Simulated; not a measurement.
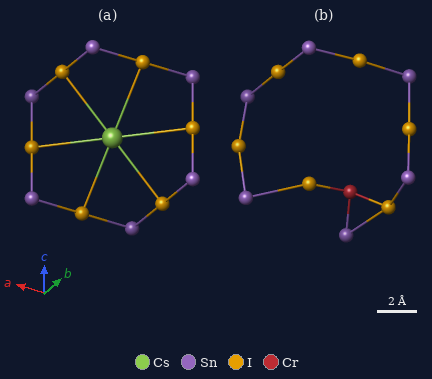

Left: perfect CsSnI₃. Right: the same region with one point defect, after relaxing the atoms in a supercell of 40 sites. A ball-and-stick model of the atoms within 5.4 Å of one point, in a slice 5.0 Å thick across the line of sight, seen from a free direction.

Computed with an electronic-structure code, DFT, PBEsol, PAW, plane waves. Set-up: plane-wave cutoff 420 eV; k-point mesh 1 × 1 × 1; mesh shifted by (0.25, 0.25, 0.25); no spin polarisation. Fermi-Dirac smearing of 0.01 eV. A uniform background neutralises the charged cell. The axes drawn are those of the host's conventional cell.

Question: Which defect is it?

Answer: A caesium atom is replaced by chromium.

The charge state of the cell is +1.

Question: What does the relaxation do around it?

Answer: The Cr atom ends with 3 I at 2.45 to 2.53 Å, 1 Sn at 2.45 Å. Of the host's atoms, an iodine atom moves furthest from its site, by 1.72 Å. The Cr atom itself moves about 3.39 Å from where it was put, the exact value depending on how a shift of the host is counted.

Limits of the set-up: an element that often carries a moment was run without spin polarisation; the cell is charged, on a uniform background, and energies carry no finite-size correction.

Time and hardware: the PBEsol relaxation behind this (40 atoms in its input) took 59 s of wall time on one NVIDIA GB200 GPU, with 8 threads of Arm Neoverse V2. The command was `dft run in.yaml --threads 8 --pin off --max-ram 118750MiB --runs-dir r --events-out ev --progress --plain --backend cuda --devices 0, --max-vram 170GiB`. The machine was shared, so the time is rough. The program was a development build.
